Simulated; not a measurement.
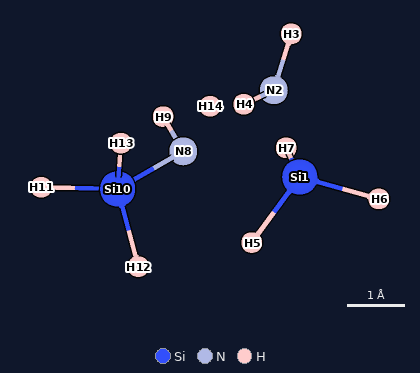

*The starting structure (ball-and-stick view, seen at a tilt; atoms are numbered from 1 in the order of the input).*

# Run report: Si₂N₂H₁₀, geometry relaxation (part 1 of 2)

The run: geometry relaxation of Si₂N₂H₁₀. Method and program: RKS r2SCAN-D4/cc-pVDZ.

The input holds or restrains some coordinates. It belongs to a series of runs on one base structure; here: pulled along the bonds that form and break, towards end A. Figures and captions count atoms from 1; the log counts them from 0 in places.

The program's output:
```
The last accepted step is kept in [file] (removed where the run ends without a failure and the disk answers)
Engine: dft, x86_64-unknown-linux-gnu
Functional definition: r2SCAN
  parameter k0 = 0.174
  parameter k1 = 0.065
  parameter a1 = 4.9479
  exchange = r2scan_x(k0 = k0, k1 = k1, a1 = a1)
  correlation = r2scan_c
1452 factors; their error is unknown
mean field evaluation 1: about -18882.4698 eV, gradient 6.8e1 eV
mean field evaluation 2: about -18846.4893 eV, gradient 1.3e2 eV
mean field evaluation 4: about -18891.8594 eV, gradient 1.2e1 eV
mean field evaluation 8: about -18892.1444 eV, gradient 2.1e-1 eV
mean field evaluation 16: about -18892.1445 eV, gradient 3.3e-5 eV
mean field -18892.14450163 eV, -694.2735048796 hartree, gradient 3.3e-5 eV, S^2 0.000000; 0 other end points of the search recorded, 0 dependent functions left out
the calculation of the forces begins
reference -18892.14451382 eV, -694.2735053274 hartree; 26, 26 occupied and 88, 88 virtual orbitals, 1452 factors
relax step   1: F+E_penalty+E_count = -18892.22241849 eV  Δ(F+E_penalty+E_count) = +0.000e0 eV  max|allowed force component| = 2.309e0 eV/Å  E_restraint = 28.36684543 eV  max|allowed force component, restraints' pulls added| = 2.706e1 eV/Å  Δτ_max = 0.0000 Å  (27 SCF iters, accepted)
  distance Si 0 - N 7 = 2.1200 Å
  distance H 13 - N 1 = 1.3230 Å
  distance Si 0 - N 1 = 2.1700 Å
  distance H 13 - N 7 = 1.3438 Å
these checks for a lower state are left out or cut short: starts, cluster_reference, orbital_swaps, neighbouring_geometries, increment
1452 factors; their error is unknown
mean field -18892.67157147 eV, -694.2928743390 hartree, gradient 9.3e-6 eV, S^2 0.000000; 0 other end points of the search recorded, 0 dependent functions left out
[... from here on the field's lines of each further geometry are left out, up to the last ...]
relax step   2: F+E_penalty+E_count = -18892.74926109 eV  Δ(F+E_penalty+E_count) = -5.268e-1 eV  max|allowed force component| = 2.871e0 eV/Å  E_restraint = 12.49625200 eV  max|allowed force component, restraints' pulls added| = 1.881e1 eV/Å  Δτ_max = 0.1975 Å  (34 SCF iters, accepted)
relax step   3: F+E_penalty+E_count = -18893.09941721 eV  Δ(F+E_penalty+E_count) = -3.502e-1 eV  max|allowed force component| = 4.177e0 eV/Å  E_restraint = 3.64565340 eV  max|allowed force component, restraints' pulls added| = 8.239e0 eV/Å  Δτ_max = 0.1948 Å  (33 SCF iters, accepted)
relax step   4: F+E_penalty+E_count = -18894.03313106 eV  Δ(F+E_penalty+E_count) = -9.337e-1 eV  max|allowed force component| = 2.786e0 eV/Å  E_restraint = 0.26962656 eV  max|allowed force component, restraints' pulls added| = 2.826e0 eV/Å  Δτ_max = 0.1947 Å  (32 SCF iters, accepted)
relax step   5: F+E_penalty+E_count = -18894.85619963 eV  Δ(F+E_penalty+E_count) = -8.231e-1 eV  max|allowed force component| = 1.285e0 eV/Å  E_restraint = 0.01015041 eV  max|allowed force component, restraints' pulls added| = 1.059e0 eV/Å  Δτ_max = 0.1939 Å  (27 SCF iters, accepted)
relax step   6: F+E_penalty+E_count = -18895.04815609 eV  Δ(F+E_penalty+E_count) = -1.920e-1 eV  max|allowed force component| = 1.051e0 eV/Å  E_restraint = 0.01156211 eV  max|allowed force component, restraints' pulls added| = 8.421e-1 eV/Å  Δτ_max = 0.2000 Å  (27 SCF iters, accepted)
relax step   7: F+E_penalty+E_count = -18895.15442528 eV  Δ(F+E_penalty+E_count) = -1.063e-1 eV  max|allowed force component| = 1.225e0 eV/Å  E_restraint = 0.03419891 eV  max|allowed force component, restraints' pulls added| = 1.396e0 eV/Å  Δτ_max = 0.1797 Å  (27 SCF iters, accepted)
relax step   8: F+E_penalty+E_count = -18895.21491623 eV  Δ(F+E_penalty+E_count) = -6.049e-2 eV  max|allowed force component| = 7.404e-1 eV/Å  E_restraint = 0.01858036 eV  max|allowed force component, restraints' pulls added| = 1.785e-1 eV/Å  Δτ_max = 0.2000 Å  (27 SCF iters, accepted)
relax step   9: F+E_penalty+E_count = -18895.22301220 eV  Δ(F+E_penalty+E_count) = -8.096e-3 eV  max|allowed force component| = 7.563e-1 eV/Å  E_restraint = 0.02053506 eV  max|allowed force component, restraints' pulls added| = 1.552e-1 eV/Å  Δτ_max = 0.1302 Å  (27 SCF iters, accepted)
relax step  10: F+E_penalty+E_count = -18895.22971222 eV  Δ(F+E_penalty+E_count) = -6.700e-3 eV  max|allowed force component| = 7.251e-1 eV/Å  E_restraint = 0.02142865 eV  max|allowed force component, restraints' pulls added| = 1.971e-1 eV/Å  Δτ_max = 0.1343 Å  (27 SCF iters, accepted)
the calculation of the forces begins
reference -18895.16126028 eV, -694.3843687151 hartree; 26, 26 occupied and 88, 88 virtual orbitals, 1452 factors
relax step  11: F+E_penalty+E_count = -18895.23422457 eV  Δ(F+E_penalty+E_count) = -4.512e-3 eV  max|allowed force component| = 7.892e-1 eV/Å  E_restraint = 0.02233872 eV  max|allowed force component, restraints' pulls added| = 9.733e-2 eV/Å  Δτ_max = 0.0579 Å  (27 SCF iters, accepted)
  distance Si 0 - N 7 = 3.0307 Å
  distance H 13 - N 1 = 2.2605 Å
  distance Si 0 - N 1 = 1.7935 Å
  distance H 13 - N 7 = 1.0340 Å
1452 factors; their error is unknown
mean field evaluation 96: about -18895.1916 eV, gradient 1.5e0 eV
```

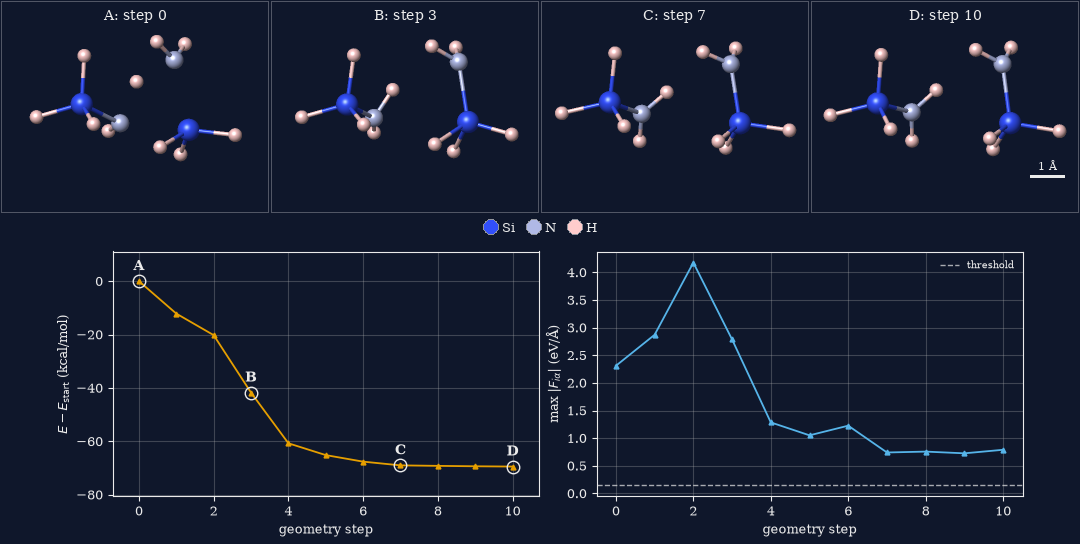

*Frames of the restrained relaxation (ball-and-stick view, seen at a tilt) above the curves, on which the letters mark them (the first geometry is step 0 here and step 1 in the log).*

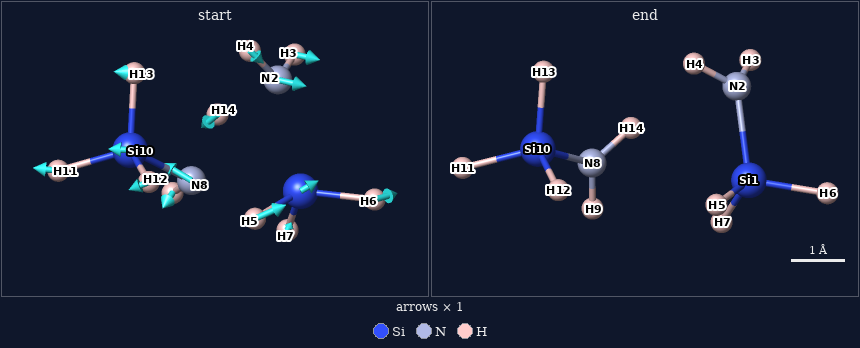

*Before (left) and after (right) the restrained relaxation, at one scale (ball-and-stick view, seen at a tilt). The teal arrows give the displacements, at true length.*

The atom that moves furthest after the best rigid fit is H5 (0.68 Å). By element the largest moves are H 0.68 Å, N 0.66 Å, Si 0.42 Å. Among the contacts that change: Si1–N2 2.170 → 1.794 Å, N8–H14 1.344 → 1.034 Å, N8–Si10 1.820 → 1.738 Å, N8–H9 1.060 → 1.012 Å. New bonds form: N8–H14 (1.34 → 1.03 Å). Among the angles that change: H3–N2–H4 120.0° → 110.9°, N8–Si10–H12 109.5° → 114.8°, H9–N8–Si10 120.0° → 123.6°. Over 10 geometry steps the energy falls by 69.5 kcal/mol. The largest force component goes from 2.3 to 0.79 eV/Å. (Atoms are counted from 1 in the order of the input.)

```
mean field -18895.16124776 eV, -694.3843682549 hartree, gradient 1.0e-5 eV, S^2 0.000000; 1 other end points of the search recorded, 0 dependent functions left out
the calculation of the forces begins
reference -18895.16126028 eV, -694.3843687151 hartree; 26, 26 occupied and 88, 88 virtual orbitals, 1452 factors
Total energy: -18895.23423709 eV, -694.3870505633 hartree
Atom 0 at    -0.269838     0.267548     0.132697 Å, force    -0.170548     0.338628     0.710067 eV/Å
Atom 1 at    -0.249603     0.470649     1.914584 Å, force    -0.087889    -0.079439    -0.789208 eV/Å
Atom 2 at    -1.056578     0.192957     2.470190 Å, force     0.071210     0.045475    -0.049913 eV/Å
Atom 3 at     0.613531     0.315978     2.427332 Å, force    -0.008533     0.004006     0.003888 eV/Å
Atom 4 at     1.092196     0.595819    -0.380319 Å, force    -0.023845    -0.012167     0.012787 eV/Å
Atom 5 at    -1.258262     1.262040    -0.407289 Å, force     0.001872    -0.019985     0.019926 eV/Å
Atom 6 at    -0.726872    -1.079002    -0.356229 Å, force     0.010451     0.041687    -0.015641 eV/Å
Atom 7 at     1.391825    -2.066260     1.121414 Å, force    -0.285382     0.104988     0.510486 eV/Å
Atom 8 at     1.030762    -2.632295     0.364113 Å, force    -0.051961    -0.002729    -0.021413 eV/Å
Atom 9 at     3.085047    -1.772562     1.380864 Å, force    -0.011225    -0.004897     0.015237 eV/Å
Atom 10 at     3.857721    -3.059439     1.365841 Å, force    -0.005116     0.018515     0.012419 eV/Å
Atom 11 at     3.729923    -0.863143     0.369248 Å, force    -0.014713    -0.008603     0.003704 eV/Å
Atom 12 at     3.193033    -1.121434     2.726752 Å, force     0.006111     0.003427    -0.010586 eV/Å
Atom 13 at     0.649114    -1.587657     1.658602 Å, force     0.569568    -0.428907    -0.401753 eV/Å
Dipole moment:    -0.180111    -0.182520     0.137494 e Å
```

Trajectory as extended XYZ (Å, eV, eV/Å), 11 frames, from step=1 to step=11:
```
14
Properties=species:S:1:pos:R:3:forces:R:3 step=1 energy=-18892.22242
Si    0.0000    0.0000    0.0000    1.2399  -1.5022   1.7183
N     0.0000    0.0000    2.1700    0.5168  -0.5688  -1.0630
H    -0.8770   -0.2713    2.7000    1.5952   0.8071  -0.3659
H     0.8770    0.2713    2.7000   -1.9028   0.5184  -0.1959
H     1.3768    0.0000   -0.4862    0.4218   1.5775  -0.7819
H    -0.6877    1.1914   -0.4862   -0.7240   1.0169   0.3669
H    -0.6877   -1.1914   -0.4862   -1.3030   0.0486  -0.4926
N     1.1065   -1.6802    0.6685    1.2718  -1.4120   2.3091
H     0.6674   -2.6449    0.6516    0.8714   1.0655   0.2428
Si    2.8104   -1.4665    1.2714   -1.4421  -1.2708  -1.2754
H     3.5113   -2.7460    1.2153    0.5160  -0.5861   0.1076
H     3.5057   -0.4944    0.4329    0.3203   0.5651  -0.3339
H     2.7829   -0.9874    2.6503    0.1019   0.3837   0.8185
H     0.6964   -1.0574    1.7864   -1.4830  -0.6428  -1.0543
14
Properties=species:S:1:pos:R:3:forces:R:3 step=2 energy=-18892.74926
Si   -0.0684    0.1083    0.0450    1.9704  -2.8710   2.3644
N    -0.0676    0.1297    2.1191    0.6963  -0.0488  -0.8762
H    -0.8663   -0.2570    2.6932    1.2229   0.7341  -0.8464
H     0.8407    0.2808    2.6860   -2.1324   0.0502  -1.1197
H     1.3589    0.0265   -0.4874   -0.6484   1.1610   0.0619
H    -0.7118    1.2290   -0.4879   -1.2627   1.9702  -0.2992
H    -0.6994   -1.1694   -0.4842   -0.5495   0.7841   0.1787
N     1.1961   -1.8165    0.7602   -0.2359   1.6195   2.8627
H     0.6745   -2.6771    0.6618    0.4289  -0.5574   0.2032
Si    2.8327   -1.4834    1.2741   -0.2521  -1.2704  -0.5411
H     3.5230   -2.7576    1.2176    0.9258  -0.6584   0.1259
H     3.5082   -0.4887    0.4291    0.1644   0.4054  -0.3176
H     2.7855   -0.9836    2.6584    0.1293   0.3182   0.5220
H     0.7758   -1.2178    1.7030   -0.4570  -1.6365  -2.3187
14
Properties=species:S:1:pos:R:3:forces:R:3 step=3 energy=-18893.09942
Si   -0.1318    0.2067    0.1048    2.7101  -4.1767   2.2711
N    -0.1309    0.2673    2.0693    0.8565  -0.3007   0.2468
H    -0.8515   -0.2472    2.6720    1.1497   0.8762  -1.4460
H     0.8060    0.2757    2.6559   -2.3354   0.1286  -1.8288
H     1.3364    0.0393   -0.4754   -1.2847   1.0638   0.5666
H    -0.7366    1.2683   -0.4998   -1.6237   2.6086  -0.8373
H    -0.6987   -1.1490   -0.4726   -0.2500   1.3006   0.5600
N     1.2680   -1.9163    0.8443   -1.0226   0.9451   1.3577
H     0.6783   -2.7028    0.6638    0.3088  -0.8325  -0.1770
Si    2.8488   -1.5015    1.2756    1.1400  -0.8044  -0.1304
H     3.5422   -2.7679    1.2197    1.1925  -0.6891   0.1166
H     3.5082   -0.4847    0.4248    0.0725   0.2436  -0.2495
H     2.7880   -0.9795    2.6628    0.1274   0.2325   0.3027
H     0.8555   -1.3850    1.6426   -1.0411  -0.5955  -0.7526
```

Run time: the r2SCAN-D4/cc-pVDZ relaxation behind this (14 atoms in its input) took 9.2 s (wall time) on 4 threads of AMD EPYC 9R45 (Zen 5), with a peak memory of 0.22 GiB. Command: `dft run input.yaml --threads 4 --pin off --max-ram 5120MiB --backend cpu --events-out ev --progress --plain --runs-dir out`. The host was shared, and the program was a development build.
